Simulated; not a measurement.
**Molecular dynamics of AlN3H8 (part 1 of 4)**

System: AlN3H8.
Method: RKS PBE0/6-31G*.

It belongs to a series of runs on one base structure; here: dynamics from the highest image of the converged band. Figures and captions count atoms from 1; the log counts them from 0 in places.

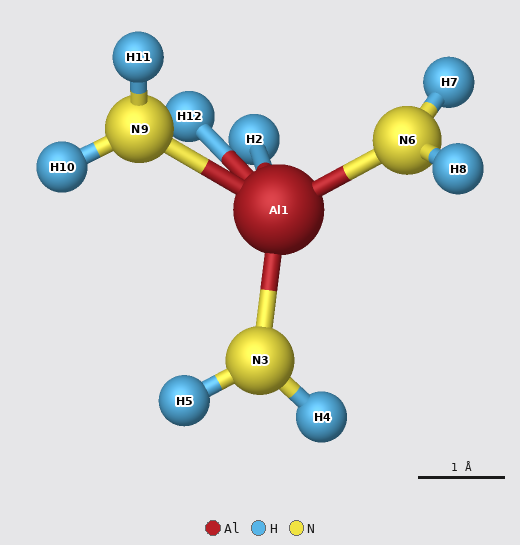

Figure 1. The input geometry (ball-and-stick view, seen on its broad side; atoms are numbered from 1 in the order of the input). Sticks mark near contacts.

## Input file
```yaml
crystal:
  periodic: [false, false, false]
  atoms:
    - { symbol: Al, position_ang: [0.031721, 0.493412, -0.179895] }
    - { symbol: H, position_ang: [-0.255233, -0.066672, 1.571174] }
    - { symbol: "N", position_ang: [1.596734, 0.081898, -0.935637] }
    - { symbol: H, position_ang: [1.778731, -0.799644, -1.394663] }
    - { symbol: H, position_ang: [2.462708, 0.580766, -0.788847] }
    - { symbol: "N", position_ang: [-1.542463, 0.068221, -0.915854] }
    - { symbol: H, position_ang: [-2.292069, -0.388007, -0.416019] }
    - { symbol: H, position_ang: [-1.70203, 0.016015, -1.912127] }
    - { symbol: "N", position_ang: [0.117881, 2.091761, 0.857444] }
    - { symbol: H, position_ang: [0.985883, 2.57547, 1.065696] }
    - { symbol: H, position_ang: [-0.645881, 2.759072, 0.808513] }
    - { symbol: H, position_ang: [-0.141382, 0.932607, 1.603015] }
basis:
  gaussian: { orbitals: "6-31G*" }
hamiltonian:
  xc: pbe0
md:
  timestep: 0.5
  n_steps: 73
  ensemble: nve
  temperature: 100.0
  initial_velocities: maxwell_boltzmann
  seed: 8785
```

Hardware: 1 thread of Intel Xeon @ 2.50GHz (Skylake/Cascade Lake), 32 GiB of memory available, shared host.

Launch command:
```bash
dft run input.yaml --threads 1 --pin off --max-ram 2048MiB --backend cpu --events-out ev --progress --plain --runs-dir out
```

## Output
```
Engine: dft, x86_64-unknown-linux-gnu
Functional definition: PBE0
  parameter a = 0.25
  parameter kappa = 0.804
  parameter beta = 0.06672455060314922
  exchange = (1 - a)*pbe_x(kappa = kappa, mu = beta*pi^2/3) + a*exact_x
  correlation = pbe_c(beta = beta)
922 factors; integrals over basis functions are off by at most 5.9e-4 eV
mean field evaluation 1: about -11174.5109 eV, gradient 8.7e1 eV
mean field evaluation 2: about -11157.9956 eV, gradient 1.2e2 eV
mean field evaluation 4: about -11189.1642 eV, gradient 2.2e0 eV
mean field evaluation 8: about -11189.1928 eV, gradient 2.3e-2 eV
mean field -11189.19282634 eV, -411.1952520608 hartree, gradient 1.1e-5 eV, S^2 0.000000; 0 other end points of the search recorded, 0 dependent functions left out
the calculation of the forces begins
reference -11189.19286032 eV, -411.1952533095 hartree; 21, 21 occupied and 59, 59 virtual orbitals, 922 factors
md step     0: t =     0.00 fs  T =   100.0 K  F+E_penalty+E_count = -11189.19282634 eV  E_kin = 0.129260 eV  conserved = -11189.06356634 eV  (25 SCF iters)
these checks for a lower state are left out or cut short: starts, cluster_reference, orbital_swaps, neighbouring_geometries, increment
922 factors; integrals over basis functions are off by at most 5.9e-4 eV
mean field evaluation 16: about -11189.1689 eV, gradient 7.2e-1 eV
mean field -11189.18890187 eV, -411.1951078391 hartree, gradient 6.8e-6 eV, S^2 0.000000; 0 other end points of the search recorded, 0 dependent functions left out
the calculation of the forces begins
reference -11189.18893589 eV, -411.1951090894 hartree; 21, 21 occupied and 59, 59 virtual orbitals, 922 factors
md step     1: t =     0.50 fs  T =    97.0 K  F+E_penalty+E_count = -11189.18890187 eV  E_kin = 0.125431 eV  conserved = -11189.06347118 eV  (28 SCF iters)
[... from here on the SCF iterations and repeated set-up lines of each step are left out, up to the last step ...]
md step     2: t =     1.00 fs  T =    89.4 K  F+E_penalty+E_count = -11189.17874045 eV  E_kin = 0.115539 eV  conserved = -11189.06320122 eV  (29 SCF iters)
md step     3: t =     1.50 fs  T =    80.2 K  F+E_penalty+E_count = -11189.16654580 eV  E_kin = 0.103666 eV  conserved = -11189.06287948 eV  (24 SCF iters)
md step     4: t =     2.00 fs  T =    73.2 K  F+E_penalty+E_count = -11189.15727584 eV  E_kin = 0.094603 eV  conserved = -11189.06267282 eV  (23 SCF iters)
md step     5: t =     2.50 fs  T =    70.7 K  F+E_penalty+E_count = -11189.15410672 eV  E_kin = 0.091417 eV  conserved = -11189.06268999 eV  (23 SCF iters)
md step     6: t =     3.00 fs  T =    72.6 K  F+E_penalty+E_count = -11189.15679650 eV  E_kin = 0.093890 eV  conserved = -11189.06290688 eV  (23 SCF iters)
md step     7: t =     3.50 fs  T =    76.5 K  F+E_penalty+E_count = -11189.16203528 eV  E_kin = 0.098848 eV  conserved = -11189.06318775 eV  (22 SCF iters)
md step     8: t =     4.00 fs  T =    79.0 K  F+E_penalty+E_count = -11189.16548163 eV  E_kin = 0.102102 eV  conserved = -11189.06337997 eV  (29 SCF iters)
md step     9: t =     4.50 fs  T =    77.9 K  F+E_penalty+E_count = -11189.16410121 eV  E_kin = 0.100703 eV  conserved = -11189.06339845 eV  (28 SCF iters)
md step    10: t =     5.00 fs  T =    72.9 K  F+E_penalty+E_count = -11189.15752550 eV  E_kin = 0.094277 eV  conserved = -11189.06324873 eV  (29 SCF iters)
md step    11: t =     5.50 fs  T =    65.8 K  F+E_penalty+E_count = -11189.14802443 eV  E_kin = 0.085023 eV  conserved = -11189.06300114 eV  (29 SCF iters)
md step    12: t =     6.00 fs  T =    59.3 K  F+E_penalty+E_count = -11189.13943790 eV  E_kin = 0.076686 eV  conserved = -11189.06275155 eV  (29 SCF iters)
md step    13: t =     6.50 fs  T =    56.5 K  F+E_penalty+E_count = -11189.13566831 eV  E_kin = 0.073080 eV  conserved = -11189.06258783 eV  (23 SCF iters)
md step    14: t =     7.00 fs  T =    59.4 K  F+E_penalty+E_count = -11189.13928529 eV  E_kin = 0.076722 eV  conserved = -11189.06256365 eV  (29 SCF iters)
md step    15: t =     7.50 fs  T =    68.1 K  F+E_penalty+E_count = -11189.15067168 eV  E_kin = 0.087990 eV  conserved = -11189.06268202 eV  (28 SCF iters)
md step    16: t =     8.00 fs  T =    81.3 K  F+E_penalty+E_count = -11189.16798376 eV  E_kin = 0.105092 eV  conserved = -11189.06289145 eV  (27 SCF iters)
md step    17: t =     8.50 fs  T =    96.6 K  F+E_penalty+E_count = -11189.18798018 eV  E_kin = 0.124881 eV  conserved = -11189.06309911 eV  (28 SCF iters)
md step    18: t =     9.00 fs  T =   111.6 K  F+E_penalty+E_count = -11189.20749998 eV  E_kin = 0.144299 eV  conserved = -11189.06320077 eV  (25 SCF iters)
md step    19: t =     9.50 fs  T =   125.3 K  F+E_penalty+E_count = -11189.22510582 eV  E_kin = 0.161983 eV  conserved = -11189.06312268 eV  (27 SCF iters)
md step    20: t =    10.00 fs  T =   138.7 K  F+E_penalty+E_count = -11189.24221696 eV  E_kin = 0.179348 eV  conserved = -11189.06286924 eV  (27 SCF iters)
md step    21: t =    10.50 fs  T =   155.1 K  F+E_penalty+E_count = -11189.26301675 eV  E_kin = 0.200465 eV  conserved = -11189.06255164 eV  (27 SCF iters)
md step    22: t =    11.00 fs  T =   178.2 K  F+E_penalty+E_count = -11189.29274187 eV  E_kin = 0.230376 eV  conserved = -11189.06236592 eV  (27 SCF iters)
md step    23: t =    11.50 fs  T =   210.6 K  F+E_penalty+E_count = -11189.33474764 eV  E_kin = 0.272239 eV  conserved = -11189.06250874 eV  (28 SCF iters)
md step    24: t =    12.00 fs  T =   251.1 K  F+E_penalty+E_count = -11189.38764840 eV  E_kin = 0.324577 eV  conserved = -11189.06307184 eV  (28 SCF iters)
md step    25: t =    12.50 fs  T =   294.1 K  F+E_penalty+E_count = -11189.44411122 eV  E_kin = 0.380139 eV  conserved = -11189.06397221 eV  (28 SCF iters)
md step    26: t =    13.00 fs  T =   330.7 K  F+E_penalty+E_count = -11189.49233423 eV  E_kin = 0.427411 eV  conserved = -11189.06492339 eV  (28 SCF iters)
md step    27: t =    13.50 fs  T =   352.1 K  F+E_penalty+E_count = -11189.52055770 eV  E_kin = 0.455120 eV  conserved = -11189.06543780 eV  (28 SCF iters)
md step    28: t =    14.00 fs  T =   355.3 K  F+E_penalty+E_count = -11189.52425930 eV  E_kin = 0.459279 eV  conserved = -11189.06498050 eV  (27 SCF iters)
md step    29: t =    14.50 fs  T =   348.0 K  F+E_penalty+E_count = -11189.51328180 eV  E_kin = 0.449807 eV  conserved = -11189.06347455 eV  (27 SCF iters)
md step    30: t =    15.00 fs  T =   348.0 K  F+E_penalty+E_count = -11189.51164170 eV  E_kin = 0.449795 eV  conserved = -11189.06184688 eV  (28 SCF iters)
md step    31: t =    15.50 fs  T =   372.8 K  F+E_penalty+E_count = -11189.54345842 eV  E_kin = 0.481902 eV  conserved = -11189.06155690 eV  (28 SCF iters)
md step    32: t =    16.00 fs  T =   425.2 K  F+E_penalty+E_count = -11189.61269300 eV  E_kin = 0.549659 eV  conserved = -11189.06303417 eV  (28 SCF iters)
md step    33: t =    16.50 fs  T =   489.3 K  F+E_penalty+E_count = -11189.69758147 eV  E_kin = 0.632452 eV  conserved = -11189.06512908 eV  (27 SCF iters)
md step    34: t =    17.00 fs  T =   541.7 K  F+E_penalty+E_count = -11189.76669981 eV  E_kin = 0.700243 eV  conserved = -11189.06645724 eV  (29 SCF iters)
md step    35: t =    17.50 fs  T =   566.6 K  F+E_penalty+E_count = -11189.79897056 eV  E_kin = 0.732386 eV  conserved = -11189.06658420 eV  (28 SCF iters)
md step    36: t =    18.00 fs  T =   561.0 K  F+E_penalty+E_count = -11189.79101696 eV  E_kin = 0.725163 eV  conserved = -11189.06585379 eV  (29 SCF iters)
md step    37: t =    18.50 fs  T =   532.5 K  F+E_penalty+E_count = -11189.75301847 eV  E_kin = 0.688268 eV  conserved = -11189.06475087 eV  (25 SCF iters)
md step    38: t =    19.00 fs  T =   493.6 K  F+E_penalty+E_count = -11189.70167858 eV  E_kin = 0.638077 eV  conserved = -11189.06360169 eV  (29 SCF iters)
md step    39: t =    19.50 fs  T =   458.3 K  F+E_penalty+E_count = -11189.65499145 eV  E_kin = 0.592389 eV  conserved = -11189.06260264 eV  (28 SCF iters)
md step    40: t =    20.00 fs  T =   438.6 K  F+E_penalty+E_count = -11189.62881555 eV  E_kin = 0.566897 eV  conserved = -11189.06191878 eV  (29 SCF iters)
md step    41: t =    20.50 fs  T =   442.8 K  F+E_penalty+E_count = -11189.63402941 eV  E_kin = 0.572323 eV  conserved = -11189.06170649 eV  (29 SCF iters)
md step    42: t =    21.00 fs  T =   473.4 K  F+E_penalty+E_count = -11189.67399412 eV  E_kin = 0.611932 eV  conserved = -11189.06206234 eV  (29 SCF iters)
md step    43: t =    21.50 fs  T =   526.1 K  F+E_penalty+E_count = -11189.74307156 eV  E_kin = 0.680097 eV  conserved = -11189.06297466 eV  (29 SCF iters)
md step    44: t =    22.00 fs  T =   590.0 K  F+E_penalty+E_count = -11189.82692373 eV  E_kin = 0.762601 eV  conserved = -11189.06432266 eV  (28 SCF iters)
md step    45: t =    22.50 fs  T =   648.9 K  F+E_penalty+E_count = -11189.90468888 eV  E_kin = 0.838820 eV  conserved = -11189.06586880 eV  (28 SCF iters)
md step    46: t =    23.00 fs  T =   685.5 K  F+E_penalty+E_count = -11189.95322127 eV  E_kin = 0.886054 eV  conserved = -11189.06716694 eV  (28 SCF iters)
md step    47: t =    23.50 fs  T =   686.3 K  F+E_penalty+E_count = -11189.95459084 eV  E_kin = 0.887123 eV  conserved = -11189.06746749 eV  (29 SCF iters)
md step    48: t =    24.00 fs  T =   651.0 K  F+E_penalty+E_count = -11189.90753163 eV  E_kin = 0.841522 eV  conserved = -11189.06600985 eV  (29 SCF iters)
md step    49: t =    24.50 fs  T =   599.2 K  F+E_penalty+E_count = -11189.83751546 eV  E_kin = 0.774482 eV  conserved = -11189.06303392 eV  (29 SCF iters)
md step    50: t =    25.00 fs  T =   565.0 K  F+E_penalty+E_count = -11189.79093026 eV  E_kin = 0.730370 eV  conserved = -11189.06056067 eV  (29 SCF iters)
md step    51: t =    25.50 fs  T =   575.5 K  F+E_penalty+E_count = -11189.80471756 eV  E_kin = 0.743873 eV  conserved = -11189.06084429 eV  (28 SCF iters)
md step    52: t =    26.00 fs  T =   627.5 K  F+E_penalty+E_count = -11189.87467500 eV  E_kin = 0.811070 eV  conserved = -11189.06360494 eV  (28 SCF iters)
md step    53: t =    26.50 fs  T =   690.8 K  F+E_penalty+E_count = -11189.95927840 eV  E_kin = 0.892870 eV  conserved = -11189.06640829 eV  (29 SCF iters)
md step    54: t =    27.00 fs  T =   732.4 K  F+E_penalty+E_count = -11190.01416732 eV  E_kin = 0.946641 eV  conserved = -11189.06752627 eV  (29 SCF iters)
md step    55: t =    27.50 fs  T =   736.3 K  F+E_penalty+E_count = -11190.01878100 eV  E_kin = 0.951803 eV  conserved = -11189.06697822 eV  (25 SCF iters)
md step    56: t =    28.00 fs  T =   706.2 K  F+E_penalty+E_count = -11189.97836008 eV  E_kin = 0.912793 eV  conserved = -11189.06556659 eV  (28 SCF iters)
md step    57: t =    28.50 fs  T =   656.8 K  F+E_penalty+E_count = -11189.91292951 eV  E_kin = 0.848936 eV  conserved = -11189.06399379 eV  (28 SCF iters)
md step    58: t =    29.00 fs  T =   606.3 K  F+E_penalty+E_count = -11189.84634238 eV  E_kin = 0.783667 eV  conserved = -11189.06267524 eV  (29 SCF iters)
md step    59: t =    29.50 fs  T =   570.5 K  F+E_penalty+E_count = -11189.79920728 eV  E_kin = 0.737369 eV  conserved = -11189.06183866 eV  (28 SCF iters)
md step    60: t =    30.00 fs  T =   559.5 K  F+E_penalty+E_count = -11189.78481167 eV  E_kin = 0.723214 eV  conserved = -11189.06159720 eV  (28 SCF iters)
md step    61: t =    30.50 fs  T =   576.4 K  F+E_penalty+E_count = -11189.80706691 eV  E_kin = 0.745103 eV  conserved = -11189.06196346 eV  (29 SCF iters)
md step    62: t =    31.00 fs  T =   616.8 K  F+E_penalty+E_count = -11189.86020867 eV  E_kin = 0.797337 eV  conserved = -11189.06287203 eV  (29 SCF iters)
md step    63: t =    31.50 fs  T =   669.7 K  F+E_penalty+E_count = -11189.92991931 eV  E_kin = 0.865711 eV  conserved = -11189.06420787 eV  (28 SCF iters)
md step    64: t =    32.00 fs  T =   719.3 K  F+E_penalty+E_count = -11189.99551564 eV  E_kin = 0.929755 eV  conserved = -11189.06576085 eV  (29 SCF iters)
md step    65: t =    32.50 fs  T =   748.0 K  F+E_penalty+E_count = -11190.03390661 eV  E_kin = 0.966843 eV  conserved = -11189.06706362 eV  (29 SCF iters)
md step    66: t =    33.00 fs  T =   742.8 K  F+E_penalty+E_count = -11190.02746008 eV  E_kin = 0.960176 eV  conserved = -11189.06728391 eV  (29 SCF iters)
md step    67: t =    33.50 fs  T =   704.7 K  F+E_penalty+E_count = -11189.97649367 eV  E_kin = 0.910840 eV  conserved = -11189.06565354 eV  (28 SCF iters)
md step    68: t =    34.00 fs  T =   654.8 K  F+E_penalty+E_count = -11189.90902425 eV  E_kin = 0.846354 eV  conserved = -11189.06267072 eV  (29 SCF iters)
md step    69: t =    34.50 fs  T =   626.9 K  F+E_penalty+E_count = -11189.87101838 eV  E_kin = 0.810356 eV  conserved = -11189.06066227 eV  (29 SCF iters)
md step    70: t =    35.00 fs  T =   642.5 K  F+E_penalty+E_count = -11189.89211270 eV  E_kin = 0.830498 eV  conserved = -11189.06161474 eV  (28 SCF iters)
md step    71: t =    35.50 fs  T =   691.2 K  F+E_penalty+E_count = -11189.95802546 eV  E_kin = 0.893461 eV  conserved = -11189.06456403 eV  (29 SCF iters)
md step    72: t =    36.00 fs  T =   740.4 K  F+E_penalty+E_count = -11190.02393833 eV  E_kin = 0.957025 eV  conserved = -11189.06691350 eV  (29 SCF iters)
these checks for a lower state are left out or cut short: starts, cluster_reference, orbital_swaps, neighbouring_geometries, increment
922 factors; integrals over basis functions are off by at most 3.7e-4 eV
mean field -11190.05166135 eV, -411.2268136650 hartree, gradient 5.8e-6 eV, S^2 0.000000; 0 other end points of the search recorded, 0 dependent functions left out
the calculation of the forces begins
reference -11190.05169540 eV, -411.2268149167 hartree; 21, 21 occupied and 59, 59 virtual orbitals, 922 factors
922 factors; integrals over basis functions are off by at most 3.7e-4 eV
mean field evaluation 576: about -11190.0368 eV, gradient 7.3e-1 eV
mean field -11190.05166135 eV, -411.2268136650 hartree, gradient 5.8e-6 eV, S^2 0.000000; 1 other end points of the search recorded, 0 dependent functions left out
the calculation of the forces begins
reference -11190.05169540 eV, -411.2268149167 hartree; 21, 21 occupied and 59, 59 virtual orbitals, 922 factors
md step    73: t =    36.50 fs  T =   761.5 K  F+E_penalty+E_count = -11190.05166135 eV  E_kin = 0.984279 eV  conserved = -11189.06738280 eV  (25 SCF iters)
```

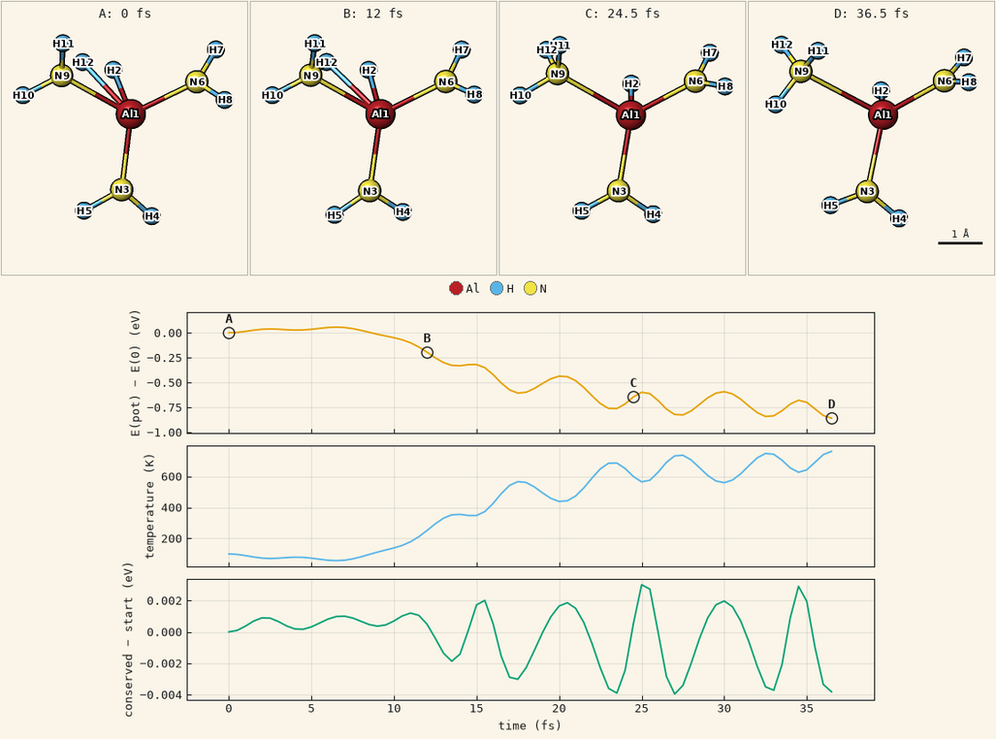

Figure 2. Frames of the molecular dynamics (ball-and-stick, seen on its broad side) above the curves, on which the letters mark them. The trajectory kept here has 74 frames over 36.5 fs. The temperature starts at 100 K, ranges from 57 to 761 K and averages 626 K over the second half. The potential energy ends 0.859 eV below its first value. The conserved quantity stays within 0.007 eV. After an unweighted best fit of the last frame on the first, the root-mean-square displacement is 0.52 Å, and H12 has moved furthest (1.26 Å).

```
Total energy: -11190.05169540 eV, -411.2268149167 hartree
Atom 0 at     0.027525     0.260300    -0.130891 Å, force    -0.124224    -0.446161     0.282914 eV/Å
Atom 1 at    -0.071518    -0.708668     1.185955 Å, force    -0.181126     0.333560    -0.066165 eV/Å
Atom 2 at     1.640996     0.182410    -1.011420 Å, force     0.094884     0.415145     0.277950 eV/Å
Atom 3 at     1.795701    -0.662131    -1.562669 Å, force    -0.123757     0.285967     0.060212 eV/Å
Atom 4 at     2.472527     0.306808    -0.426775 Å, force    -0.265661    -0.096548    -0.257913 eV/Å
Atom 5 at    -1.584202     0.150931    -0.997091 Å, force     0.578156    -0.077034     0.952563 eV/Å
Atom 6 at    -2.117868    -0.546763    -0.481853 Å, force    -0.208298     0.182472    -0.288299 eV/Å
Atom 7 at    -2.052181     0.397443    -1.852294 Å, force     0.182210     0.083415    -0.144040 eV/Å
Atom 8 at     0.110311     2.298180     0.956298 Å, force     0.231096    -2.165889    -0.563545 eV/Å
Atom 9 at     1.008910     2.656332     0.707456 Å, force     0.417788     0.743683    -0.261312 eV/Å
Atom 10 at    -0.665475     2.733769     0.507784 Å, force    -0.450492     0.809717    -0.271575 eV/Å
Atom 11 at     0.003094     2.258223     1.955709 Å, force    -0.150576    -0.068328     0.279210 eV/Å
Dipole moment:     0.009118     0.798916     0.369734 e Å
```

## Trajectory as extended XYZ (Å, eV, eV/Å), 64 of the 74 frames kept, from step=0 to step=73
```
12
Properties=species:S:1:pos:R:3:forces:R:3 step=0 time_fs=0.0 energy=-11189.19283 temperature=100.0
Al    0.0317    0.4934   -0.1799    0.0065  -0.0011   0.0032
H    -0.2552   -0.0667    1.5712   -0.0048  -0.0046  -0.0047
N     1.5967    0.0819   -0.9356   -0.0035   0.0002  -0.0005
H     1.7787   -0.7996   -1.3947    0.0003  -0.0011  -0.0005
H     2.4627    0.5808   -0.7888    0.0008   0.0004   0.0009
N    -1.5425    0.0682   -0.9159    0.0056   0.0008   0.0051
H    -2.2921   -0.3880   -0.4160   -0.0044  -0.0008  -0.0028
H    -1.7020    0.0160   -1.9121   -0.0021  -0.0009  -0.0009
N     0.1179    2.0918    0.8574   -0.0100   0.0057  -0.0029
H     0.9859    2.5755    1.0657    0.0014  -0.0038   0.0017
H    -0.6459    2.7591    0.8085    0.0008  -0.0005   0.0004
H    -0.1414    0.9326    1.6030    0.0094   0.0056   0.0010
```

Timing: the PBE0/6-31G* dynamics run behind this (12 atoms in its input) needed 5.5 min on one thread of Intel Xeon Platinum 8259CL (Skylake/Cascade Lake). The machine was shared with other jobs. The program was a development build.
